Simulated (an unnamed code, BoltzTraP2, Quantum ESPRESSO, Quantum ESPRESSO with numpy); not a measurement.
# CsH (invented, NiAs type): band edges in two programs, part 3 of 4

How far can the band-edge numbers of CsH (invented, NiAs type) be trusted? Compute them twice, with different programs.

Quantum ESPRESSO 7.5 and the unnamed code; DFT PBEsol, scalar-relativistic, plane waves, PseudoDojo norm-conserving pseudopotentials.

So far, gap on the ground-state mesh (eV): step 2 (ground state, Quantum ESPRESSO) 2.00.

## 6. Deformation potentials, Quantum ESPRESSO

Levels of different cells share no zero. Differences between bands need none; single edges are taken against the potential at the nuclei and a deep semicore band.

This step gave:

```yaml
modulus_for_uniform_scaling_voigt: 10.5 GPa
conduction_volume_potential: 1.72 eV, from the deepest semicore band
valence_volume_potential: -0.255 eV, from the deepest semicore band
longitudinal_constants: 17.4, 17.4, 33.3 GPa, along x, y and z of the run's Cartesian frame, ions relaxed
effective_acoustic_potentials: 1.75, 0.33 eV, electrons and holes, as the scattering model takes them: the volume part, with a shear part where a uniaxial potential or b and d were obtained; below cubic symmetry the r.m.s. over the strain directions that were run, each counted once
bulk_modulus: 10.1 GPa
volume_deformation_potential_of_the_gap: 1.976 eV, dE_gap/dlnV
pressure_coefficient_of_the_gap: -194.7 meV/GPa
```

Central differences at +-0.01; hydro per unit volume strain; mean over a degenerate set; potential at the nuclei: smooth potential under a Gaussian of 0.2 Å, mean over atoms; neither reference gives absolute potentials. Deformation, by row:

```tsv
strain	band	point	kx (Å⁻¹)	ky (Å⁻¹)	kz (Å⁻¹)	dE/d(strain), from the electrostatic potential at the nuclei (eV)	the same from the deepest semicore band (eV)	lowest branch less the mean (eV)	highest branch less the mean (eV)
hydro	conduction	M	-0.734	0.424	0	1.815	1.72	-	-
hydro	conduction	Γ	0	0	0	-0.232	-0.326	-	-
hydro	valence	M	-0.734	0.424	0	-0.161	-0.255	-	-
xx	conduction	M	-0.734	0.424	0	1.739	1.75	-	-
xx	conduction	M	0	-0.848	0	1.474	1.484	-	-
xx	conduction	Γ	0	0	0	1.084	1.094	-	-
xx	valence	M	-0.734	0.424	0	-0.53	-0.52	-	-
xx	valence	M	0	-0.848	0	0.139	0.149	-	-
zz	conduction	M	-0.734	0.424	0	2.144	1.836	-	-
zz	conduction	Γ	0	0	0	-2.859	-3.166	-	-
zz	valence	M	-0.734	0.424	0	0.138	-0.169	-	-
```

One per cent more volume, by uniform scaling, moves the gap of 2.00 eV by +20 meV.

## 7. Zone-centre phonons and dielectric response, Quantum ESPRESSO

The response to fields and displacements at Γ gives ε∞, the Born charges and the optical modes.

This step: DFT PBEsol, scalar-relativistic, plane waves, PseudoDojo norm-conserving pseudopotentials (Quantum ESPRESSO 7.5).

ph.in reads:

```
phonons
&inputph
   prefix = 'x'
   outdir = './tmp'
   fildyn = 'g.dyn'
   tr2_ph = 1.0d-16
   epsil = .true.
/
0.000000000 0.000000000 0.000000000
```

scf.in reads:

```
&control
   calculation = 'scf'
   prefix = 'x'
   outdir = './tmp'
   pseudo_dir = './pseudo'
   tprnfor = .true.
   tstress = .true.
/
&system
   ibrav = 0
   nat = 4
   ntyp = 2
   ecutwfc = 72.0
   occupations = 'fixed'
   nbnd = 12
/
&electrons
   conv_thr = 1.0d-12
   mixing_beta = 0.7
   electron_maxstep = 100
/
ATOMIC_SPECIES
 Cs    132.9055  Cs.upf
 H       1.0080  H.upf
CELL_PARAMETERS angstrom
     4.279858540    0.000000000    0.000000000
    -2.139929270    3.706466221    0.000000000
     0.000000000    0.000000000    7.678451730
ATOMIC_POSITIONS crystal
 Cs     0.000000000   0.000000000   0.000000000
 Cs     0.000000000   0.000000000   0.500000000
 H      0.333333333   0.666666667   0.250000000
 H      0.666666667   0.333333333   0.750000000
K_POINTS automatic
 6 6 4 0 0 0
```

Started as:

```console
> OMP_NUM_THREADS=1 mpirun -n 4 ph.x -nk 4 -in ph.in > ph.out
```

What it wrote:

```text
[banner, memory and clock lines left out]
Program PHONON v.7.5

     ./tmp/x.save/

     IMPORTANT: XC functional enforced from input :
     Exchange-correlation= PBESOL
                           (   1   4  10   8   0   0   0)
     Any further DFT definition will be discarded
     Please, verify this is what you really want

     G-vector sticks info

     Reading collected, re-writing distributed wavefunctions in ./tmp/

     Number and degeneracy of irreps per q-point
       N         xq(1)         xq(2)         xq(3)   N irreps
       1   0.000000000   0.000000000   0.000000000       8
        1   2   1   1   1   2   2   2

     Calculation of q =    0.0000000   0.0000000   0.0000000

     phonons

     bravais-lattice index     =            0
     lattice parameter (alat)  =       8.0878  a.u.
     unit-cell volume          =     821.9771 (a.u.)^3
     number of atoms/cell      =            4
     number of atomic types    =            2
     kinetic-energy cut-off    =      72.0000  Ry
     charge density cut-off    =     288.0000  Ry
     convergence threshold     =      1.0E-16
     beta                      =       0.7000
     number of iterations used =            4
     Exchange-correlation= PBESOL
                           (   1   4  10   8   0   0   0)

     celldm(1)=    8.08776  celldm(2)=    0.00000  celldm(3)=    0.00000
     celldm(4)=    0.00000  celldm(5)=    0.00000  celldm(6)=    0.00000

     crystal axes: (cart. coord. in units of alat)
               a(1) = (  1.0000  0.0000  0.0000 )
               a(2) = ( -0.5000  0.8660  0.0000 )
               a(3) = (  0.0000  0.0000  1.7941 )

     reciprocal axes: (cart. coord. in units 2 pi/alat)
               b(1) = (  1.0000  0.5774 -0.0000 )
               b(2) = (  0.0000  1.1547  0.0000 )
               b(3) = (  0.0000 -0.0000  0.5574 )

     Atoms inside the unit cell:

     Cartesian axes

     site n.  atom      mass           positions (alat units)
        1  Cs    132.9055   tau(    1) = (    0.00000    0.00000    0.00000  )
        2  Cs    132.9055   tau(    2) = (    0.00000    0.00000    0.89705  )
        3  H       1.0080   tau(    3) = (   -0.00000    0.57735    0.44852  )
        4  H       1.0080   tau(    4) = (    0.50000    0.28868    1.34557  )

     Computing dynamical matrix for
                    q = (   0.0000000   0.0000000   0.0000000 )

     25 Sym.Ops. (with q -> -q+G )

     G cutoff =  477.1878  (  67783 G-vectors)     FFT grid: ( 45, 45, 80)
     number of k points=    21
                       cart. coord. in units 2pi/alat
        k(    1) = (   0.0000000   0.0000000   0.0000000), wk =   0.0138889
        k(    2) = (   0.0000000   0.0000000   0.1393464), wk =   0.0277778
        k(    3) = (   0.0000000   0.0000000  -0.2786928), wk =   0.0138889
        k(    4) = (   0.0000000   0.1924501   0.0000000), wk =   0.0833333
        k(    5) = (   0.0000000   0.1924501   0.1393464), wk =   0.1666667
        k(    6) = (   0.0000000   0.1924501  -0.2786928), wk =   0.0833333
        k(    7) = (   0.0000000   0.3849002   0.0000000), wk =   0.0833333
        k(    8) = (   0.0000000   0.3849002   0.1393464), wk =   0.1666667
        k(    9) = (   0.0000000   0.3849002  -0.2786928), wk =   0.0833333
        k(   10) = (   0.0000000  -0.5773503   0.0000000), wk =   0.0416667
        k(   11) = (   0.0000000  -0.5773503   0.1393464), wk =   0.0833333
        k(   12) = (   0.0000000  -0.5773503  -0.2786928), wk =   0.0416667
        k(   13) = (   0.1666667   0.2886751   0.0000000), wk =   0.0833333
        k(   14) = (   0.1666667   0.2886751   0.1393464), wk =   0.1666667
        k(   15) = (   0.1666667   0.2886751  -0.2786928), wk =   0.0833333
        k(   16) = (   0.1666667   0.4811252   0.0000000), wk =   0.1666667
        k(   17) = (   0.1666667   0.4811252   0.1393464), wk =   0.3333333
        k(   18) = (   0.1666667   0.4811252  -0.2786928), wk =   0.1666667
        k(   19) = (   0.3333333   0.5773503   0.0000000), wk =   0.0277778
        k(   20) = (   0.3333333   0.5773503   0.1393464), wk =   0.0555556
        k(   21) = (   0.3333333   0.5773503  -0.2786928), wk =   0.0277778

     PseudoPot. # 1 for Cs read from file:
     ./pseudo/Cs.upf
     Pseudo is Norm-conserving + core correction, Zval =  9.0
     Using radial grid of 2384 points,  8 beta functions with:
                l(1) =   0
                l(2) =   0
                l(3) =   1
                l(4) =   1
                l(5) =   2
                l(6) =   2
                l(7) =   3
                l(8) =   3

     PseudoPot. # 2 for H  read from file:
     ./pseudo/H.upf
     Pseudo is Norm-conserving, Zval =  1.0
     Using radial grid of 1180 points,  3 beta functions with:
                l(1) =   0
                l(2) =   0
                l(3) =   1

     Mode symmetry, D_6h(6/mmm) point group:

     Electric field:
     Dielectric constant
     Born effective charges as d Force / d E

     Atomic displacements:
     There are    8 irreducible representations

     Representation     1      1 modes -  To be done

     Representation     2      2 modes -  To be done

     Representation     3      1 modes -  To be done

     Representation     4      1 modes -  To be done

     Representation     5      1 modes -  To be done

     Representation     6      2 modes -  To be done

     Representation     7      2 modes -  To be done

     Representation     8      2 modes -  To be done

     Alpha used in Ewald sum =   2.8000

     Electric Fields Calculation

      thresh= 1.000E-02 alpha_mix =  0.700 |ddv_scf|^2 =  8.593E-08

      thresh= 2.931E-05 alpha_mix =  0.700 |ddv_scf|^2 =  1.012E-08

      thresh= 1.006E-05 alpha_mix =  0.700 |ddv_scf|^2 =  7.623E-10

      thresh= 2.761E-06 alpha_mix =  0.700 |ddv_scf|^2 =  1.372E-11

      thresh= 3.704E-07 alpha_mix =  0.700 |ddv_scf|^2 =  1.354E-13

      thresh= 3.679E-08 alpha_mix =  0.700 |ddv_scf|^2 =  1.482E-14

      thresh= 1.217E-08 alpha_mix =  0.700 |ddv_scf|^2 =  1.042E-15

      thresh= 3.228E-09 alpha_mix =  0.700 |ddv_scf|^2 =  1.046E-17

     End of electric fields calculation

          Dielectric constant in cartesian axis

          (       3.280439365      -0.000000000       0.000000000 )
          (      -0.000000000       3.280439364       0.000000000 )
          (      -0.000000000      -0.000000000       3.394037901 )

          Effective charges (d Force / dE) in cartesian axis without acoustic sum rule applied (asr)

           atom    1  Cs    Mean Z*:        1.12951
      Ex  (        1.11401       -0.00000       -0.00000 )
      Ey  (       -0.00000        1.11401       -0.00000 )
      Ez  (       -0.00000        0.00000        1.16052 )
[...]
Ey  (        0.00000       -1.11580        0.00000 )
      Ez  (        0.00000        0.00000       -1.16082 )
           atom    4  H     Mean Z*:       -1.13081
      Ex  (       -1.11580        0.00000        0.00000 )
      Ey  (       -0.00000       -1.11580        0.00000 )
      Ez  (        0.00000       -0.00000       -1.16082 )

          Effective charges Sum: Mean:       -0.00258
             -0.00357       -0.00000       -0.00000
             -0.00000       -0.00357        0.00000
             -0.00000        0.00000       -0.00061

          Effective charges (d Force / dE) in cartesian axis with asr applied:
           atom    1  Cs    Mean Z*:        1.13016
      E*x (        1.11490       -0.00000       -0.00000 )
      E*y (       -0.00000        1.11490       -0.00000 )
      E*z (       -0.00000       -0.00000        1.16067 )
           atom    2  Cs    Mean Z*:        1.13016
      E*x (        1.11490       -0.00000       -0.00000 )
      E*y (       -0.00000        1.11490        0.00000 )
      E*z (       -0.00000        0.00000        1.16067 )
           atom    3  H     Mean Z*:       -1.13016
      E*x (       -1.11490        0.00000        0.00000 )
      E*y (        0.00000       -1.11490       -0.00000 )
      E*z (        0.00000       -0.00000       -1.16067 )
           atom    4  H     Mean Z*:       -1.13016
      E*x (       -1.11490        0.00000        0.00000 )
      E*y (        0.00000       -1.11490       -0.00000 )
      E*z (        0.00000       -0.00000       -1.16067 )

     Representation #   1 mode #   1

     Self-consistent Calculation

      thresh= 1.000E-02 alpha_mix =  0.700 |ddv_scf|^2 =  2.284E-07

      thresh= 4.780E-05 alpha_mix =  0.700 |ddv_scf|^2 =  9.733E-08

      thresh= 3.120E-05 alpha_mix =  0.700 |ddv_scf|^2 =  5.742E-11

      thresh= 7.577E-07 alpha_mix =  0.700 |ddv_scf|^2 =  6.625E-12

      thresh= 2.574E-07 alpha_mix =  0.700 |ddv_scf|^2 =  1.186E-14

      thresh= 1.089E-08 alpha_mix =  0.700 |ddv_scf|^2 =  8.597E-16

      thresh= 2.932E-09 alpha_mix =  0.700 |ddv_scf|^2 =  2.861E-18

     End of self-consistent calculation

     Convergence has been achieved

     Representation #   2 modes #   2   3

     Self-consistent Calculation

      thresh= 1.000E-02 alpha_mix =  0.700 |ddv_scf|^2 =  1.866E-09

[...]
End of self-consistent calculation

     Convergence has been achieved

     Representation #   3 mode #   4

     Self-consistent Calculation

[...]
End of self-consistent calculation

     Convergence has been achieved

     Representation #   4 mode #   5

     Self-consistent Calculation

[...]
End of self-consistent calculation

     Convergence has been achieved

     Representation #   5 mode #   6

     Self-consistent Calculation

[...]
End of self-consistent calculation

     Convergence has been achieved

     Representation #   6 modes #   7   8

     Self-consistent Calculation

[...]
End of self-consistent calculation

     Convergence has been achieved

     Representation #   7 modes #   9  10

     Self-consistent Calculation

[...]
thresh= 8.264E-08 alpha_mix =  0.700 |ddv_scf|^2 =  8.782E-15

      thresh= 9.371E-09 alpha_mix =  0.700 |ddv_scf|^2 =  9.312E-17

     End of self-consistent calculation

     Convergence has been achieved

     Representation #   8 modes #  11  12

     Self-consistent Calculation

      thresh= 1.000E-02 alpha_mix =  0.700 |ddv_scf|^2 =  5.684E-08

      thresh= 2.384E-05 alpha_mix =  0.700 |ddv_scf|^2 =  4.103E-09

      thresh= 6.405E-06 alpha_mix =  0.700 |ddv_scf|^2 =  8.724E-11

      thresh= 9.340E-07 alpha_mix =  0.700 |ddv_scf|^2 =  5.981E-13

      thresh= 7.734E-08 alpha_mix =  0.700 |ddv_scf|^2 =  1.240E-15

      thresh= 3.522E-09 alpha_mix =  0.700 |ddv_scf|^2 =  7.054E-17

     End of self-consistent calculation

     Convergence has been achieved

     Number of q in the star =    1
     List of q in the star:
          1   0.000000000   0.000000000   0.000000000

          Dielectric constant in cartesian axis

          (       3.280439365      -0.000000000       0.000000000 )
          (      -0.000000000       3.280439364       0.000000000 )
          (      -0.000000000      -0.000000000       3.394037901 )

          Effective charges (d Force / dE) in cartesian axis without acoustic sum rule applied (asr)

           atom    1  Cs    Mean Z*:        1.12951
      Ex  (        1.11401       -0.00000       -0.00000 )
      Ey  (       -0.00000        1.11401       -0.00000 )
      Ez  (       -0.00000        0.00000        1.16052 )
           atom    2  Cs    Mean Z*:        1.12951
      Ex  (        1.11401       -0.00000       -0.00000 )
      Ey  (       -0.00000        1.11401        0.00000 )
      Ez  (       -0.00000        0.00000        1.16052 )
           atom    3  H     Mean Z*:       -1.13081
      Ex  (       -1.11580       -0.00000        0.00000 )
      Ey  (        0.00000       -1.11580        0.00000 )
      Ez  (        0.00000        0.00000       -1.16082 )
           atom    4  H     Mean Z*:       -1.13081
      Ex  (       -1.11580        0.00000        0.00000 )
      Ey  (       -0.00000       -1.11580        0.00000 )
      Ez  (        0.00000       -0.00000       -1.16082 )

          Effective charges Sum: Mean:       -0.00258
             -0.00357       -0.00000       -0.00000
             -0.00000       -0.00357        0.00000
             -0.00000        0.00000       -0.00061

          Effective charges (d Force / dE) in cartesian axis with asr applied:
           atom    1  Cs    Mean Z*:        1.13016
      E*x (        1.11490       -0.00000       -0.00000 )
      E*y (       -0.00000        1.11490       -0.00000 )
      E*z (       -0.00000       -0.00000        1.16067 )
           atom    2  Cs    Mean Z*:        1.13016
      E*x (        1.11490       -0.00000       -0.00000 )
      E*y (       -0.00000        1.11490        0.00000 )
      E*z (       -0.00000        0.00000        1.16067 )
           atom    3  H     Mean Z*:       -1.13016
      E*x (       -1.11490        0.00000        0.00000 )
      E*y (        0.00000       -1.11490       -0.00000 )
      E*z (        0.00000       -0.00000       -1.16067 )
           atom    4  H     Mean Z*:       -1.13016
      E*x (       -1.11490        0.00000        0.00000 )
      E*y (        0.00000       -1.11490       -0.00000 )
      E*z (        0.00000       -0.00000       -1.16067 )

     Diagonalizing the dynamical matrix

     q = (    0.000000000   0.000000000   0.000000000 )

 **************************************************************************
     freq (    1) =      -0.171299 [THz] =      -5.713923 [cm-1]
     freq (    2) =      -0.171299 [THz] =      -5.713923 [cm-1]
     freq (    3) =      -0.117754 [THz] =      -3.927848 [cm-1]
     freq (    4) =       0.824884 [THz] =      27.515152 [cm-1]
     freq (    5) =       0.824884 [THz] =      27.515152 [cm-1]
     freq (    6) =       2.435305 [THz] =      81.233045 [cm-1]
     freq (    7) =      11.272162 [THz] =     375.998846 [cm-1]
     freq (    8) =      11.272162 [THz] =     375.998846 [cm-1]
     freq (    9) =      12.649916 [THz] =     421.955777 [cm-1]
     freq (   10) =      14.181112 [THz] =     473.030972 [cm-1]
     freq (   11) =      14.181112 [THz] =     473.030972 [cm-1]
     freq (   12) =      21.449681 [THz] =     715.484333 [cm-1]
 **************************************************************************

     Mode symmetry, D_6h(6/mmm) point group:

     freq (   1-   2) =         -5.7  [cm-1]   --> E_1u            I
     freq (   3-   3) =         -3.9  [cm-1]   --> A_2u            I
     freq (   4-   5) =         27.5  [cm-1]   --> E_2u
     freq (   6-   6) =         81.2  [cm-1]   --> B_2u
     freq (   7-   8) =        376.0  [cm-1]   --> E_1u            I
     freq (   9-   9) =        422.0  [cm-1]   --> A_2u            I
     freq (  10-  11) =        473.0  [cm-1]   --> E_2g            R
     freq (  12-  12) =        715.5  [cm-1]   --> B_1g
```

ε∞:

```
3.28 0.00 0.00
0.00 3.28 0.00
0.00 0.00 3.39
```

Born charge (rows field, columns displacement), before the sum rule (e), principal values of the symmetric part by kind of site:

```tsv
atom	atoms with these values	low	middle	high	mean
Cs1	2	1.11	1.11	1.16	1.13
H3	2	-1.16	-1.12	-1.12	-1.13
```

In full for Cs1:

```
1.11 0.00 0.00
0.00 1.11 0.00
0.00 0.00 1.16
```

Normalised displacements of the dynamical-matrix file; no sum rule. The modes at Γ (shares of kinetic energy by element, %) (negative means imaginary):

```tsv
mode	frequency (cm⁻¹)	symmetry	Cs %	H %
1	-5.7	E_1u I	99	1
2	-5.7	E_1u I	99	1
3	-3.9	A_2u I	99	1
4	27.5	E_2u	100	0
5	27.5	E_2u	100	0
6	81.2	B_2u	100	0
7	376.0	E_1u I	1	99
8	376.0	E_1u I	1	99
9	422.0	A_2u I	1	99
10	473.0	E_2g R	0	100
11	473.0	E_2g R	0	100
12	715.5	B_1g	0	100
```

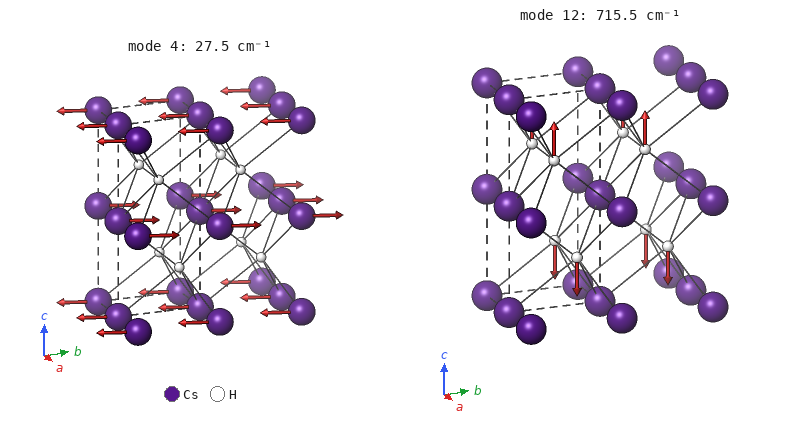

Displacement patterns of modes 4 and 12 at Γ; arrows are exaggerated. Bonds to atoms that aren't drawn are left out. 2×2×1 cells are drawn. Some periodic images of atoms are drawn too.

(Part 3 of 4 ends here.)

[Launcher and loader lines and one remark on files are left out of these logs.]

[Logs are printed without paths, hosts, clocks, repeated set-up lines and the standing remarks that a program may print on its own settings, such as how far it seeks lower states.]

[Hosts, paths, dates, database ids (printed as entryN), source tags and the programs' standing remarks are cut or masked in the printed files.]
